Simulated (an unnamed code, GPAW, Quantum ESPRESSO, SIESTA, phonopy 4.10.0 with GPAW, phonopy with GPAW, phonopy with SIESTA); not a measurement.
## PbO2 (P-3m1): zone-centre modes from displaced atoms

Wanted: relaxed cell and Γ modes of PbO2 (P-3m1), from more than one program.

Main program and level: GPAW 26.7.0; DFT LDA, scalar-relativistic, plane waves, GPAW PAW setups (first level).

## 1. The starting structure

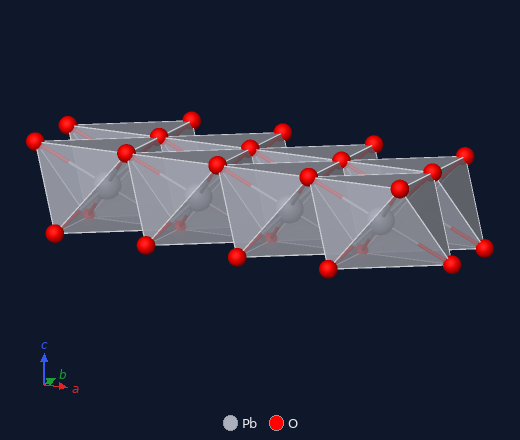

The cell as given, slightly off an axis (lead light grey, oxygen red). 3×1×1 cells are drawn. Some periodic images of atoms are drawn too.

The cell holds 3 atoms: 1 Pb and 2 O. Its edges and angles: a = 3.470 Å, b = 3.470 Å, c = 20.000 Å, α = 90.0°, β = 90.0°, γ = 120.0°. Vacuum lies along c.

## 2. A first look

A cheap run with smearing and empty bands tells whether the crystal has a gap, which sets the smearing width and the k meshes later on.

This step: DFT LDA, scalar-relativistic, plane waves, PAW; PAW set soft_1 (unnamed code).

File input.yaml:

```yaml
crystal:
  lattice:
    - [3.47, 0.0, 0.0]
    - [-1.735, 3.00511, 0.0]
    - [0.0, 0.0, 20.0]
  atoms:
    - { symbol: Pb, position: [0.0, 0.0, 0.5] }
    - { symbol: O, position: [0.333333, 0.666667, 0.55635] }
    - { symbol: O, position: [0.666667, 0.333333, 0.44365] }
kpoints:
  mp_grid: { grid: [6, 6, 1] }
hamiltonian:
  xc: lda
  pseudopotentials: { kind: paw, paw: { folder: soft_1 }, xc_functional: pbe }
scf:
  occupations: { method: gaussian, width: 0.1 }
output:
  forces: true
  stress: true
  eigenvalues: true
```

Command:

```
> dft run input.yaml --threads 2 --pin off --max-ram 5120MiB --backend cpu --events-out ev --progress --plain --runs-dir out
```

Numbers of over 12 decimals in the logs are rounded to 6 here.

The log of the run:

```text
Warning: the atoms were moved onto the symmetric positions of the space group found under crystal.symmetry.tolerance 1.0e-5 (fractional; no operation is sought that the atoms, as they stand in a round, miss by more than twice it, and no atom is moved by as much as it), and the run uses the moved positions. Before a round's move an operation carried an atom to 3.47e-6 Å from where it should land, the largest such dist [...]
Engine: dft, aarch64-unknown-linux-gnu
Pseudopotentials: kind: paw
Pseudopotential: Pb, paw, valence charge 14, recommended cutoff 420 eV (normal), soft_1/Pb.paw
Pseudopotential: O, paw, valence charge 6, recommended cutoff 420 eV (normal), soft_1/O.paw
Functional definition: SPW92
  exchange = slater_x
  correlation = pw_c
Crystal: 3 atoms, lattice volume = 208.555 Å³
Basis set: ecut = 420 eV, 4069 PW (Γ)
Bands: 17, of which v1, the nominal top of the filled ones, is band 13 counted from 1 (12 counted from 0)
[...]
E_core_change = 0.116219  (= ΣΔE_core)
  E_smearing   = -0.000000  (= −TS)
  E_closure    = 0.000000  (closes the sum)
  Σ components = -12711.322343   (vs F -12711.322343, Δ=0.00e0)
--- Forces (eV/Å), atoms counted from 1 ---
  atom   1  Pb     0.00000000    -0.00000000     0.00000000
  atom   2  O     -0.00000000     0.00000000    -1.33506892
  atom   3  O      0.00000000    -0.00000000     1.33506892
  max |Σ_I F_I| component: 4.44e-16 eV/Å
--- Stress (GPa, compression-positive) ---
       -3.644668       0.000000      -0.000000
        0.000000      -3.644668       0.000000
       -0.000000       0.000000      -2.313972
  P = ⅓ Tr σ = -3.2011 GPa (-32.011 kbar)
--- Band table (eV; the first three rows and the last of 7) ---
  k-point 0: bands = [... 9 lower, -6.2824, -5.6770, -5.6075, -5.6075, -4.2027, -0.5172, 2.9081, 3.1471]
  k-point 1: bands = [... 9 lower, -6.6129, -6.0699, -5.5647, -5.5171, -3.5337, 0.3010, 2.7156, 3.5963]
  k-point 2: bands = [... 9 lower, -7.2163, -6.3005, -5.5028, -5.3663, -2.7942, 0.9206, 2.6862, 4.6534]
  k-point 6: bands = [... 9 lower, -8.0008, -7.3586, -5.3779, -5.3779, -2.1833, 2.9770, 2.9770, 3.1618]
[key lines of the parts left out:]
SCF converged after 7 iterations
Free energy (F): -12711.322343 eV
Fermi energy:    -4.728457 eV
```

The job ended after 1.8 s (2 threads of Arm Neoverse N1, shared host; peak memory 0.34 GiB; 3.2 s of CPU time).

Worked out from the results:

```
gap on the k-mesh : 1.075 eV
area per atom     : 3.476 Å²
```

A gap of 1.1 eV opens on this mesh, so the crystal is taken as an insulator.

## 3. The level's own cell, Quantum ESPRESSO LDA

A level has its own equilibrium cell, which is sought here; levels that aren't relaxed below take the first one's cell. Plane waves with GBRV ultrasoft potentials: the basis doesn't move with the atoms and converges with the cutoff.

This step: DFT LDA, plane waves, GBRV ultrasoft pseudopotentials (Quantum ESPRESSO 7.5).

File relax.py:

```python
import os
import numpy as np
from ase.io import read, write
from ase.calculators.espresso import Espresso, EspressoProfile
from ase.constraints import FixSymmetry
from ase.optimize import BFGS
from ase.filters import FrechetCellFilter

def calculator(label):
    return Espresso(profile=EspressoProfile(command='mpirun -n 2 pw.x -nk 2', pseudo_dir=os.path.abspath('pseudo')), directory=label,
                    pseudopotentials={'Pb': 'Pb.upf', 'O': 'O.upf'}, kpts=(9, 9, 1),
                    input_data=dict(ecutwfc=61.0, ecutrho=366.0, occupations='smearing', smearing='gaussian', degauss=0.002, conv_thr=1e-10,
                                    mixing_beta=0.7, electron_maxstep=200, tprnfor=True, tstress=True))

atoms = read('POSCAR')
atoms.set_constraint(FixSymmetry(atoms, symprec=1e-3))
atoms.calc = calculator('relax')
opt = BFGS(FrechetCellFilter(atoms, mask=[1, 1, 0, 0, 0, 1]), trajectory='relax.traj')
if not opt.run(fmax=0.002, steps=80):
    raise RuntimeError('relaxation not converged')
print('cell', atoms.cell.cellpar().round(4), 'volume per atom', round(atoms.get_volume() / len(atoms), 4))
```

File POSCAR:

```
Pb O 
 1.0000000000000000
     3.4700000000000002    0.0000000000000000    0.0000000000000000
    -1.7350000000000001    3.0051100000000002    0.0000000000000000
     0.0000000000000000    0.0000000000000000   20.0000000000000000
 Pb  O  
   1   2
Direct
  0.0000000000000000  0.0000000000000000  0.5000000000000000
  0.3333330000000000  0.6666670000000000  0.5563500000000000
  0.6666670000000001  0.3333330000000000  0.4436500000000000
```

Command:

```
> python relax.py
```

The log of the run:

```text

```

The run was cut off at its time limit.

The time allotted to this level ran out, so this level gives no phonons.

## 4. Relaxing the cell, GPAW LDA

A level has its own equilibrium cell, which is sought here; levels that aren't relaxed below take the first one's cell. Plane waves don't move with the atoms and converge with the cutoff; the PAW setups add fixed atomic parts.

This step: DFT LDA, scalar-relativistic, plane waves, GPAW PAW setups (GPAW 26.7.0).

File relax.py:

```python
import os
import numpy as np
from ase.io import read, write
from gpaw import GPAW, PW, FermiDirac
from ase.constraints import FixSymmetry
from ase.optimize import BFGS
from ase.filters import FrechetCellFilter

def calculator(label):
    return GPAW(mode=PW(850), xc='LDA', kpts={'size': (9, 9, 1), 'gamma': True}, occupations=FermiDirac(0.01),
                convergence={'forces': 1e-4, 'density': 1e-7}, maxiter=200, txt=label + '.txt')

atoms = read('POSCAR')
atoms.set_constraint(FixSymmetry(atoms, symprec=1e-3))
atoms.calc = calculator('relax')
opt = BFGS(FrechetCellFilter(atoms, mask=[1, 1, 0, 0, 0, 1]), trajectory='relax.traj')
if not opt.run(fmax=0.002, steps=80):
    raise RuntimeError('relaxation not converged')
print('cell', atoms.cell.cellpar().round(4), 'volume per atom', round(atoms.get_volume() / len(atoms), 4))
```

POSCAR is that of step 3.

Command:

```
> mpirun -n 2 gpaw python relax.py
```

The log of the run:

```text
[clock times left out]
Step          Energy          fmax
BFGS:    0      -18.271582        1.700181
BFGS:    1      -18.400425        1.426865
BFGS:    2      -18.612520        0.564812
BFGS:    3      -18.640712        0.131710
BFGS:    4      -18.641916        0.023960
BFGS:    5      -18.641932        0.018831
BFGS:    6      -18.641959        0.020837
BFGS:    7      -18.641996        0.015061
BFGS:    8      -18.642007        0.005335
BFGS:    9      -18.642010        0.001316
cell [  3.3315   3.3315  20.      90.      90.     120.    ] volume per atom 64.0794
cell [  3.3315   3.3315  20.      90.      90.     120.    ] volume per atom 64.0794
```

The steps of the relaxation:

```csv
step,energy less that of the first step (eV),largest force (eV/Å),volume (Å³)
1,0.0000,1.4214,208.55
2,-0.1288,1.1815,205.20
3,-0.3409,0.5170,188.89
4,-0.3691,0.0747,193.49
5,-0.3703,0.0133,192.70
6,-0.3704,0.0188,192.60
7,-0.3704,0.0208,192.46
8,-0.3704,0.0151,192.29
9,-0.3704,0.0053,192.22
10,-0.3704,0.0006,192.24
```

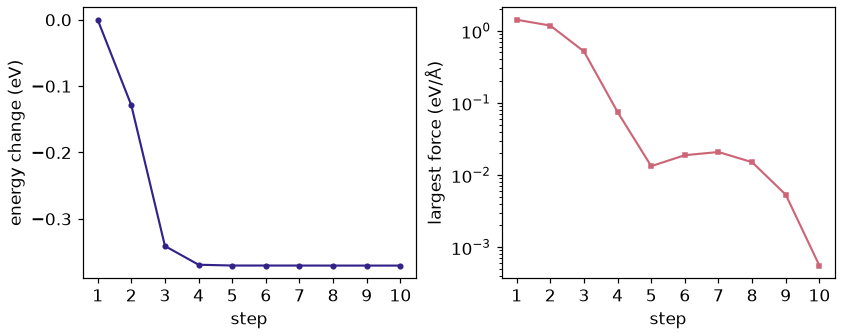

Energy and largest force along the relaxation.

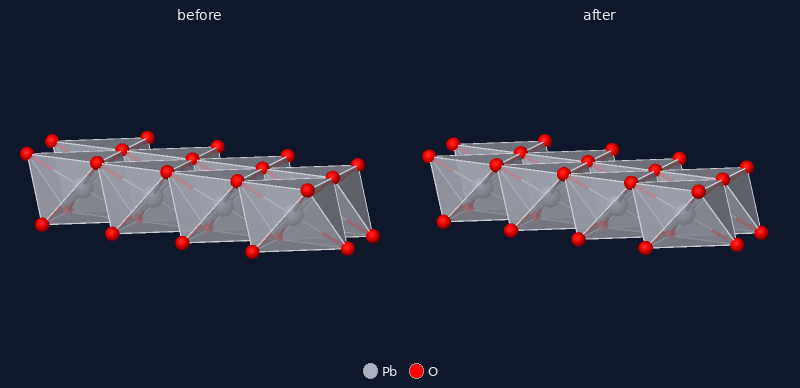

Before and after, at one scale.

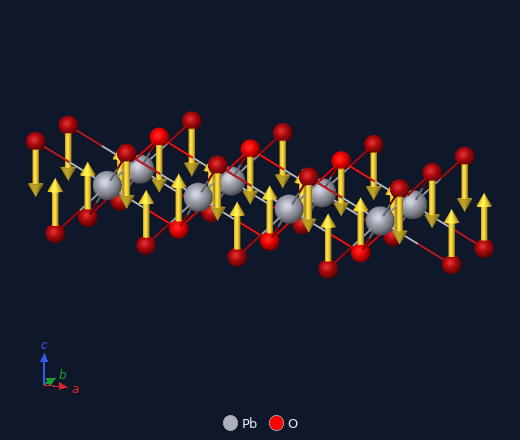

Displacements in the relaxation, exaggerated, measured against the changing cell; the longest in the cell stands for 0.09 Å. 3×1×1 cells are drawn. Some periodic images of atoms are drawn too.

```csv
cell as run,before,after,change
a (Å),3.470,3.331,-4.0 %
b (Å),3.470,3.331,-4.0 %
```

The atoms that moved most (Å, along periodic axes as changes of fractional coordinates times the final cell, across vacuum about the mean position):

```
atom     dx     dy      dz  length
  O2  0.000  0.000  -0.094   0.094
  O3  0.000  0.000   0.094   0.094
```

The relaxed structure:

```xyz
3
Lattice="3.3315 0.0000 0.0000 -1.6657 2.8852 0.0000 0.0000 0.0000 20.0000" Properties=species:S:1:pos:R:3
Pb    0.0000    0.0000   10.0000
O     0.0000    1.9234   11.0328
O     1.6657    0.9617    8.9672
```

Numbers from this step:

| Item | Value |
| --- | --- |
| area per atom | 3.204 Å² |

The cutoff is raised for this step, since the stress converges more slowly than the forces and a low one would shrink the cell.

## 5. Displaced cells, GPAW LDA (own cell)

At the zone centre all cells move alike, so single atoms of the unit cell are moved, by 0.02 Å along the few directions that symmetry leaves unlike. In this tall cell the chosen directions point almost along c, so the in-plane shifts are only some thousandths of an Å and the in-plane and shear modes carry more noise.

File forces.py:

```python
import os
import numpy as np
from ase.io import read, write
from gpaw import GPAW, PW, FermiDirac
from glob import glob
from ase.parallel import parprint, world

def calculator(label):
    return GPAW(mode=PW(650), xc='LDA', kpts={'size': (9, 9, 1), 'gamma': True}, occupations=FermiDirac(0.01),
                convergence={'forces': 1e-4, 'density': 1e-7}, maxiter=200, txt=label + '.txt')

forces = []
for name in sorted(glob('POSCAR-*')):
    atoms = read(name, format='vasp')
    atoms.calc = calculator(name.replace('POSCAR', 'disp'))
    forces.append(atoms.get_forces())
    parprint(name, 'energy', round(atoms.get_potential_energy(), 6), 'eV  largest force', round(float(abs(forces[-1]).max()), 5), 'eV/A', flush=True)
if world.rank == 0:
    np.save('forces.npy', np.array(forces))
```

File POSCAR:

```
Pb O 
 1.0000000000000000
     3.3314986960308133    0.0000000000000000    0.0000000000000000
    -1.6657493730154067    2.8851624890036591    0.0000000000000000
     0.0000000000000000    0.0000000000000000   20.0000000000000000
 Pb  O  
   1   2
Direct
  0.0000000000000000  0.0000000000000000  0.5000000000000000
  0.3333333333333333  0.6666666666666665  0.5516402000000000
  0.6666666666666666  0.3333333333333333  0.4483598000000000
```

File displace.py:

```python
import phonopy
from phonopy.interface.calculator import read_crystal_structure, write_supercells_with_displacements

cell, info = read_crystal_structure('POSCAR', interface_mode='vasp')
ph = phonopy.Phonopy(cell, supercell_matrix=[1, 1, 1], primitive_matrix='P')
ph.generate_displacements(distance=0.02)
write_supercells_with_displacements('vasp', ph.supercell, ph.supercells_with_displacements)
ph.save('phonopy_disp.yaml')
print(len(ph.supercells_with_displacements), 'displaced supercells of', len(ph.supercell), 'atoms')
```

Command:

```
> python displace.py
> mpirun -n 2 gpaw python forces.py
```

The log of the run:

```text
POSCAR-001 energy -18.567486 eV  largest force 0.38943 eV/A
POSCAR-002 energy -18.569011 eV  largest force 0.22101 eV/A
POSCAR-003 energy -18.569581 eV  largest force 0.19604 eV/A
```

Worked out from the results:

```yaml
net_force_left_over_by_displaced_cell: 2.10e-4, 5.90e-4, 0.00392 eV/Å
```

The largest force components lie between 0.20 and 0.39 eV/Å. The forces are taken at 650 eV, well under the cutoff of the relaxation, so they carry a larger basis error.

## 6. From forces to phonons, GPAW LDA (own cell)

Forces over shifts give the constants, symmetry fills in the rest, and the drift of the forces is removed so that the acoustic modes vanish at Γ.

File phonons.py:

```python
import numpy as np
import phonopy

ph = phonopy.load('phonopy_disp.yaml', produce_fc=False, is_nac=False)
f = np.load('forces.npy')
ph.forces = f - f.mean(axis=1, keepdims=True)
ph.produce_force_constants()
ph.symmetrize_force_constants()
ph.run_qpoints([[0, 0, 0]])
print('THz', np.round(ph.qpoints.frequencies[0], 3))
ph.set_irreps([0, 0, 0], degeneracy_tolerance=0.05)
ph.show_irreps()
```

Command:

```
> python phonons.py
```

The log of the run:

```text
THz [-0.    -0.     0.    10.235 10.235 11.173 11.173 13.057 13.2  ]

-------------------------------
  Irreducible representations
-------------------------------
q-point: [0. 0. 0.]
Point group: -3m
Point group at q-point: -3m

Original rotation matrices:

     1         2         3         4         5         6
 --------  --------  --------  --------  --------  --------
  1  0  0  -1  0  0   0 -1  0   0  1  0  -1  1  0   1 -1  0
  0  1  0   0 -1  0   1 -1  0  -1  1  0  -1  0  0   1  0  0
  0  0  1   0  0 -1   0  0  1   0  0 -1   0  0  1   0  0 -1

     7         8         9        10        11        12
 --------  --------  --------  --------  --------  --------
  0  1  0   0 -1  0   1 -1  0  -1  1  0  -1  0  0   1  0  0
  1  0  0  -1  0  0   0 -1  0   0  1  0  -1  1  0   1 -1  0
  0  0 -1   0  0  1   0  0 -1   0  0  1   0  0 -1   0  0  1

Transformation matrix:

 1.000  0.000  0.000
 0.000  1.000  0.000
 0.000  0.000  1.000

Rotation matrices after transformation matrix:

     E         i        C3        S6        C3        S6
 --------  --------  --------  --------  --------  --------
  1  0  0  -1  0  0   0 -1  0   0  1  0  -1  1  0   1 -1  0
  0  1  0   0 -1  0   1 -1  0  -1  1  0  -1  0  0   1  0  0
  0  0  1   0  0 -1   0  0  1   0  0 -1   0  0  1   0  0 -1

    C2'       sgd       C2'       sgd       C2'       sgd
 --------  --------  --------  --------  --------  --------
  0  1  0   0 -1  0   1 -1  0  -1  1  0  -1  0  0   1  0  0
  1  0  0  -1  0  0   0 -1  0   0  1  0  -1  1  0   1 -1  0
  0  0 -1   0  0  1   0  0 -1   0  0  1   0  0 -1   0  0  1

Character table:

  1 (  -0.000): Not found. Try adjusting tolerance value in IRREPS.
    ( 3,   0.0) ( 3, 180.0) ( 0,   0.0) ( 0,   0.0) ( 0,   0.0) ( 0,   0.0)
    ( 1, 180.0) ( 1,   0.0) ( 1, 180.0) ( 1,   0.0) ( 1, 180.0) ( 1,   0.0)

  4 (  10.235): Eu
    ( 2,   0.0) ( 2, 180.0) ( 1, 180.0) ( 1,   0.0) ( 1, 180.0) ( 1,   0.0)
    ( 0,   0.0) ( 0,   0.0) ( 0,   0.0) ( 0,   0.0) ( 0,   0.0) ( 0,   0.0)

  6 (  11.173): Eg
    ( 2,   0.0) ( 2,   0.0) ( 1, 180.0) ( 1, 180.0) ( 1, 180.0) ( 1, 180.0)
    ( 0,   0.0) ( 0,   0.0) ( 0,   0.0) ( 0,   0.0) ( 0,   0.0) ( 0,   0.0)

  8 (  13.057): A1g
    ( 1,   0.0) ( 1,   0.0) ( 1,   0.0) ( 1,   0.0) ( 1,   0.0) ( 1,   0.0)
    ( 1,   0.0) ( 1,   0.0) ( 1,   0.0) ( 1,   0.0) ( 1,   0.0) ( 1,   0.0)

  9 (  13.200): A2u
    ( 1,   0.0) ( 1, 180.0) ( 1,   0.0) ( 1, 180.0) ( 1,   0.0) ( 1, 180.0)
    ( 1, 180.0) ( 1,   0.0) ( 1, 180.0) ( 1,   0.0) ( 1, 180.0) ( 1,   0.0)
```

Numbers from this step:

* highest optical zone-centre mode (no LO-TO term): 440.3 cm⁻¹
* lowest optical zone-centre mode: 341.4 cm⁻¹

No LO-TO term; unit eigenvectors of the mass-weighted matrix. The modes at Γ (shares of kinetic energy by element, %):

```
mode  frequency (cm⁻¹)  Pb %  O %
   1               0.0    87   13
   2               0.0    87   13
   3               0.0    87   13
   4             341.4    13   87
   5             341.4    13   87
   6             372.7     0  100
   7             372.7     0  100
   8             435.5     0  100
   9             440.3    13   87
```

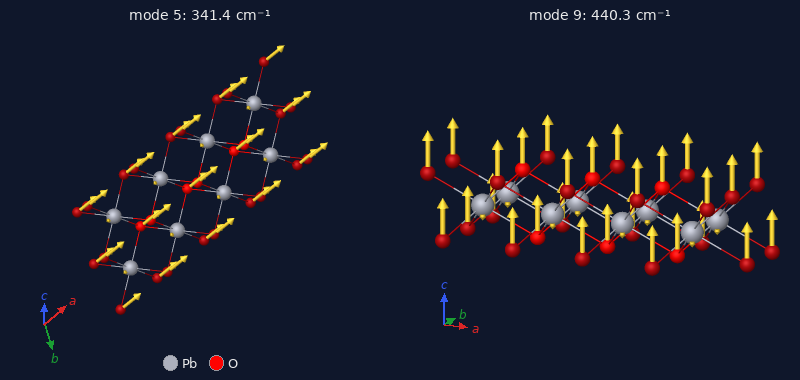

Displacement patterns of modes 5 and 9 at Γ; arrows are exaggerated. 3×1×1 cells are drawn. Some periodic images of atoms are drawn too.

The lowest optical mode at Γ lies at 341 cm⁻¹.

## 7. The level's own cell, SIESTA LDA TZP

A level has its own equilibrium cell, which is sought here; levels that aren't relaxed below take the first one's cell. Strictly confined atomic orbitals (TZP) keep the basis small; forces then carry an error of the basis and a ripple from the real-space grid.

This step: DFT LDA, numerical atomic orbitals (TZP), PseudoDojo norm-conserving pseudopotentials converted to PSML (SIESTA 5.4.2).

File relax.py:

```python
import os
import numpy as np
from ase.io import read, write
from ase.units import Rydberg
from ase.calculators.siesta import Siesta
from ase.calculators.siesta.parameters import Species
from ase.constraints import FixSymmetry
from ase.optimize import BFGS
from ase.filters import FrechetCellFilter

def calculator(label):
    return Siesta(label='siesta', directory=label, command='mpirun -n 2 siesta < PREFIX.fdf > PREFIX.out', xc='PW92', basis_set='TZP',
                  energy_shift=0.005 * Rydberg, mesh_cutoff=800 * Rydberg, spin='non-polarized', pseudo_path=os.path.abspath('pseudo'), symlink_pseudos=True,
                  species=[Species(symbol=e, basis_set='TZP', pseudopotential=e + '.psml') for e in ['Pb', 'O']],
                  fdf_arguments={'kgrid.MonkhorstPack': ['9 0 0 0.0', '0 9 0 0.0', '0 0 1 0.0'], 'SCF.DM.Tolerance': 1e-6, 'MaxSCFIterations': 200, 'SCF.MustConverge': True,
                                 'ElectronicTemperature': '0.01 eV', 'SCF.Mixer.Weight': 0.2, 'SCF.Mixer.History': 8, 'Diag.ParallelOverK': True,
                                 'Grid.CellSampling': ['0.5 0.5 0.0', '0.5 0.0 0.5', '0.0 0.5 0.5']})

atoms = read('POSCAR')
atoms.set_constraint(FixSymmetry(atoms, symprec=1e-3))
atoms.calc = calculator('relax')
opt = BFGS(FrechetCellFilter(atoms, mask=[1, 1, 0, 0, 0, 1]), trajectory='relax.traj')
if not opt.run(fmax=0.002, steps=80):
    raise RuntimeError('relaxation not converged')
print('cell', atoms.cell.cellpar().round(4), 'volume per atom', round(atoms.get_volume() / len(atoms), 4))
```

POSCAR is that of step 5.

Command:

```
> python relax.py
```

The log of the run:

```text
[clock times left out]
Step          Energy          fmax
BFGS:    0    -2806.802087        0.523755
BFGS:    1    -2806.813364        0.376777
BFGS:    2    -2806.825762        0.020637
BFGS:    3    -2806.825788        0.004120
BFGS:    4    -2806.825789        0.004204
BFGS:    5    -2806.825792        0.003350
BFGS:    6    -2806.825793        0.001575
cell [  3.363   3.363  20.     90.     90.    120.   ] volume per atom 65.2979
```

Step by step:

```
step  energy less that of the first step (eV)  largest force (eV/Å)  volume (Å³)
   1                                   0.0000                0.4308       192.24
   2                                  -0.0113                0.3089       193.20
   3                                  -0.0237                0.0093       195.68
   4                                  -0.0237                0.0039       195.80
   5                                  -0.0237                0.0042       195.82
   6                                  -0.0237                0.0034       195.88
   7                                  -0.0237                0.0016       195.89
```

```csv
cell as run,before,after,change
a (Å),3.331,3.363,+0.9 %
b (Å),3.331,3.363,+0.9 %
```

The atoms that moved most (Å, along periodic axes as changes of fractional coordinates times the final cell, across vacuum about the mean position):

```csv
atom,dx,dy,dz,length
O2,0.000,0.000,0.022,0.022
O3,0.000,0.000,-0.022,0.022
```

Final coordinates:

```xyz
3
Lattice="3.3630 0.0000 0.0000 -1.6815 2.9125 0.0000 0.0000 0.0000 20.0000" Properties=species:S:1:pos:R:3
Pb    0.0000    0.0000   10.0000
O     0.0000    1.9416   11.0547
O     1.6815    0.9708    8.9453
```

Numbers from this step:

```
area per atom : 3.265 Å²
```

The free energy falls by 7.9 meV an atom, and the optimiser's largest gradient, the cell's included, ends at 0.002 eV/Å.

(Continued in part 2 of 2.)

[Host names and launcher messages were left out of these logs when they were recorded.]

[Logs are printed without paths, hosts, clocks, repeated set-up lines and the standing remarks that a program may print on its own settings, such as how far it seeks lower states.]

[Hosts, paths, dates, database ids (printed as entryN), source tags and the programs' standing remarks are cut or masked in the printed files.]
